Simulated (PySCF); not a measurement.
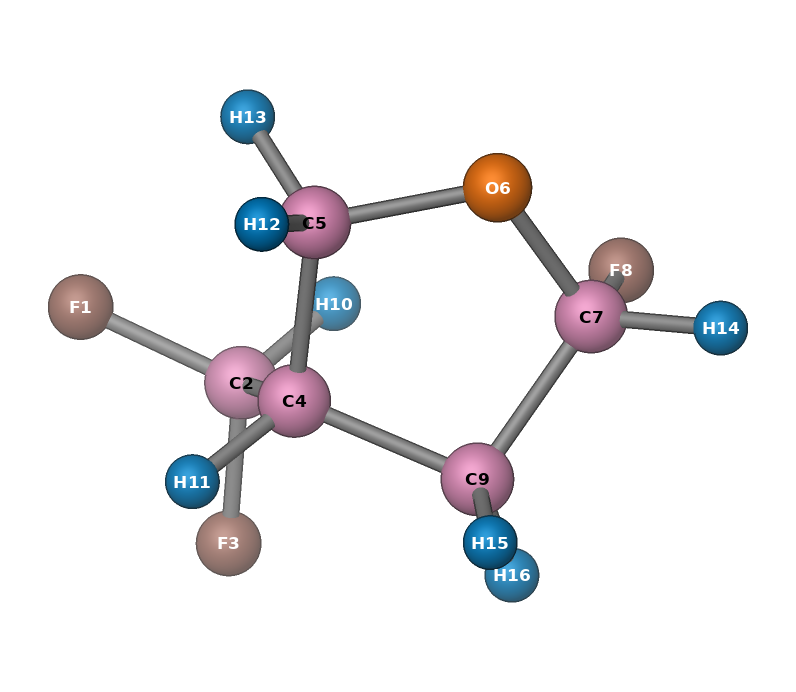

C2 lies behind C4. The molecule seen a little off the C4–C2 bond, C4 in front. Distant atoms are faded towards the background colour. The geometry was computed by an optimisation with PBE0-D3(BJ)/def2-SVP. No frequency run is at hand to confirm it as a minimum.

What is the torsion angle C5–C4–C2–F1? The sign is positive where the front bond must turn clockwise to cover the back bond.

Answer. −64°, synclinal (gauche). The bonds about C4–C2 are staggered.

Timing: the PBE0-D3(BJ)/def2-SVP geometry optimisation behind this (16 atoms in its input) took 2.6 min on one thread of Arm Neoverse V1, with a peak memory of 0.68 GiB. The host was shared with other jobs, which can slow a run.
